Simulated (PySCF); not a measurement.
**C2H5NSi: one change and its effect**

System: C2H5NSi, SMILES N#CC[SiH3].
Method of run A: TDDFT HF/def2-SVPD, vertical, gas phase, core orbitals frozen in the response (PySCF 2.14.0).

The geometry comes from this level: PBE0-D3(BJ)/def2-SVP. Text and figures count atoms from 1; the logs count them from 0 in places.

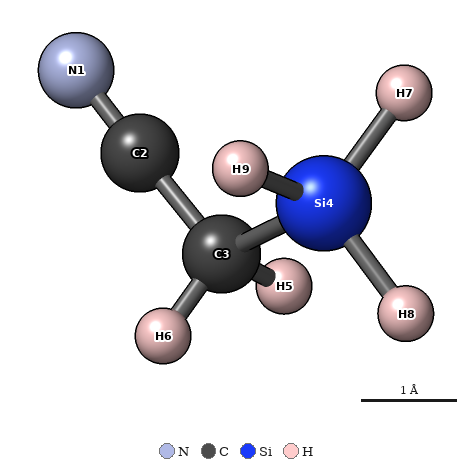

**Figure 1.** The input geometry (ball-and-stick view, seen at a tilt; atoms are numbered from 1 in the order of the input). Bond lengths as drawn: C–C 1.45 Å, C–H 1.10 Å, C–N 1.16 Å, C–Si 1.91 Å and H–Si 1.49 Å.

**Input file, run A**
```
{"job": {"kind": "uv", "xc": "HF", "basis": "def2-SVPD", "ip": true}, "charge": 0, "multiplicity": 1}
N     -1.404674     1.678507     1.193011
C     -0.993975     0.695450     0.738885
C     -0.444147    -0.512921     0.160381
Si     1.369797    -0.308213    -0.396218
H     -1.052815    -0.816273    -0.707157
H     -0.497949    -1.331351     0.897049
H      1.458888     0.790151    -1.398965
H      1.799631    -1.599768    -1.008139
H      2.220043     0.002623     0.787228
```

The first line tells a small driver script what to run in PySCF; the rest is the geometry in Å.

Command:
```bash
OMP_NUM_THREADS=1 python <driver script> task.json out
```

Hardware: 1 CPU thread, shared host.

**Output (run A)**
```
final grid: 72200 points
cycle   1  E = -421.7324265367  dE =  3.083e-01  |g| = 5.388e-01  |ddm| = 3.156e+00
cycle   2  E = -421.7834719414  dE = -5.105e-02  |g| = 4.739e-01  |ddm| = 9.822e-01
cycle   3  E = -421.8320301712  dE = -4.856e-02  |g| = 6.311e-02  |ddm| = 6.191e-01
cycle   4  E = -421.8340140135  dE = -1.984e-03  |g| = 1.677e-02  |ddm| = 2.178e-01
cycle   5  E = -421.8341325766  dE = -1.186e-04  |g| = 4.991e-03  |ddm| = 5.820e-02
cycle   6  E = -421.8341446131  dE = -1.204e-05  |g| = 1.822e-03  |ddm| = 1.713e-02
cycle   7  E = -421.8341457929  dE = -1.180e-06  |g| = 4.077e-04  |ddm| = 5.801e-03
cycle   8  E = -421.8341458654  dE = -7.252e-08  |g| = 1.003e-04  |ddm| = 1.095e-03
cycle   9  E = -421.8341458746  dE = -9.162e-09  |g| = 5.306e-05  |ddm| = 2.252e-04
cycle  10  E = -421.8341458789  dE = -4.311e-09  |g| = 2.511e-05  |ddm| = 1.570e-04
cycle  11  E = -421.8341458800  dE = -1.121e-09  |g| = 4.750e-06  |ddm| = 1.073e-04
cycle  12  E = -421.8341458800  dE = -2.819e-11  |g| = 9.745e-07  |ddm| = 1.788e-05
converged SCF energy = -421.8341458800

Static polarisability (au): isotropic 52.471, principal 44.680 48.181 64.551

Singlet excitations
state   eV       nm        f      main configurations
  1   6.8804    180.2   0.00011   H->L+10 0.23, H->L+6 0.13, H->L+2 0.12
  2   7.5340    164.6   0.00807   H-1->L+10 0.18, H->L+9 0.15, H->L+7 0.15
  3   7.5768    163.6   0.00131   H-1->L+9 0.25, H-1->L+7 0.21, H->L+10 0.09
  4   9.0622    136.8   0.00989   H->L 0.50, H->L+1 0.34
  5   9.6365    128.7   0.01934   H-1->L 0.43, H-1->L+1 0.29, H-1->L+4 0.12
  6   9.9201    125.0   0.00355   H-3->L+1 0.35, H-3->L 0.20, H-3->L+5 0.19
  7   9.9270    124.9   0.00287   H-2->L+1 0.36, H-2->L 0.19, H-2->L+5 0.17
  8  10.1794    121.8   0.00494   H-3->L+2 0.17, H-5->L+10 0.16, H-2->L+3 0.12
  9  10.2257    121.2   0.02930   H-2->L+3 0.23, H-3->L+2 0.18, H-5->L+10 0.10
 10  10.2677    120.8   0.00577   H->L+3 0.34, H->L 0.11

Triplet excitations (Tamm-Dancoff, eV): 5.4195 6.3846 6.4028 7.3782
Vertical ionisation energy (delta-SCF) = 10.4241 eV
```

The input of run B differs as follows (lines with − go, lines with + come):
```diff
-"xc": "HF"
+"xc": "PBE"
```

Predict how the results change.

The total energies belong to different methods, so their difference says nothing on which is more stable or more accurate. The HOMO goes from −11.97 to −7.70 eV. The LUMO goes from 2.09 to −0.85 eV. The dipole moment goes from 4.26 to 3.96 D. The lowest excitation goes from 6.88 to 6.94 eV. The strongest computed line goes from 10.23 to 7.43 eV (the strongest in each run, whichever transition that is). The method changes from HF to PBE. Exact exchange removes part of the self-interaction error of semilocal functionals, which pushes filled and empty levels apart. The SCF takes 14 iterations against 12.

**Output (run B)**
```
coarse grid: 7960 points
cycle   1  E = -422.8152106830  dE =  1.532e-01  |g| = 4.378e-01  |ddm| = 3.613e+00
cycle   2  E = -422.5595462578  dE =  2.557e-01  |g| = 1.108e+00  |ddm| = 1.939e+00
cycle   3  E = -422.8491343864  dE = -2.896e-01  |g| = 2.635e-01  |ddm| = 1.444e+00
cycle   4  E = -422.8655355257  dE = -1.640e-02  |g| = 4.146e-02  |ddm| = 2.716e-01
cycle   5  E = -422.8659955301  dE = -4.600e-04  |g| = 1.182e-02  |ddm| = 7.169e-02
cycle   6  E = -422.8660322393  dE = -3.671e-05  |g| = 3.410e-03  |ddm| = 2.094e-02
cycle   7  E = -422.8660359396  dE = -3.700e-06  |g| = 5.157e-04  |ddm| = 7.598e-03
final grid: 72200 points
cycle   8  E = -422.9357254758  dE = -9.194e-06  |g| = 7.367e-03  |ddm| = 5.403e-02
cycle   9  E = -422.9356948611  dE =  3.061e-05  |g| = 1.351e-02  |ddm| = 2.553e-02
cycle  10  E = -422.9357337974  dE = -3.894e-05  |g| = 5.255e-03  |ddm| = 1.728e-02
cycle  11  E = -422.9357400758  dE = -6.278e-06  |g| = 3.890e-04  |ddm| = 4.612e-03
cycle  12  E = -422.9357401179  dE = -4.209e-08  |g| = 6.477e-05  |ddm| = 6.110e-04
cycle  13  E = -422.9357401192  dE = -1.242e-09  |g| = 1.362e-05  |ddm| = 1.575e-04
cycle  14  E = -422.9357401192  dE = -7.094e-11  |g| = 2.790e-06  |ddm| = 3.266e-05
converged SCF energy = -422.9357401192

Static polarisability (au): isotropic 57.864, principal 48.125 52.664 72.802

Singlet excitations
state   eV       nm        f      main configurations
  1   6.9373    178.7   0.00800   H->L 0.97
  2   7.2316    171.4   0.00132   H->L+2 0.92
  3   7.2882    170.1   0.00087   H-1->L 1.00
  4   7.4327    166.8   0.09486   H->L+1 0.70, H-1->L+2 0.22
  5   7.5550    164.1   0.00023   H-1->L+1 0.91
  6   7.5721    163.7   0.00486   H-2->L 0.99
  7   7.7308    160.4   0.00854   H->L+3 0.94
  8   8.0351    154.3   0.00115   H->L+4 0.59, H-3->L 0.38
  9   8.0965    153.1   0.00536   H-2->L+1 0.78
 10   8.1049    153.0   0.00020   H-1->L+3 0.88

Triplet excitations (Tamm-Dancoff, eV): 6.1912 6.6389 6.6704 6.7305
Vertical ionisation energy (delta-SCF) = 10.9688 eV
```

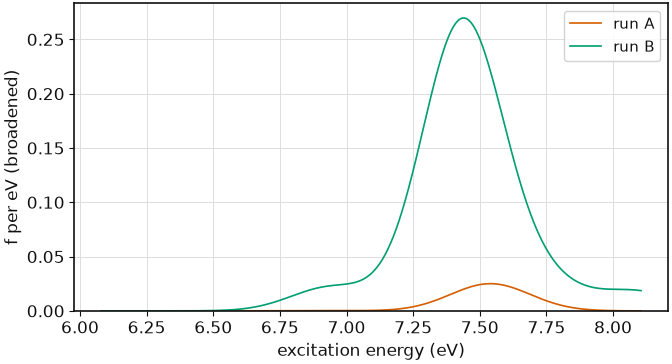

**Figure 2.** Absorption of the two runs from their computed states, each broadened by a Gaussian of 0.35 eV full width; the range ends where the shorter list of states ends.

**The two runs side by side**

```tsv
quantity	run A	run B
outcome	converged	converged
total energy (hartree)	−421.834146	−422.935740
HOMO (eV)	−11.97	−7.70
LUMO (eV)	2.09	−0.85
dipole moment (D)	4.26	3.96
lowest excitation (eV)	6.88	6.94
SCF iterations	12	14
strongest computed line (eV)	10.23	7.43
basis functions	124	124
wall time (shared host)	5.9 s	46 s
```

Hardware for the timed runs behind this: one thread of Arm Neoverse V1. The machines were shared with other jobs.
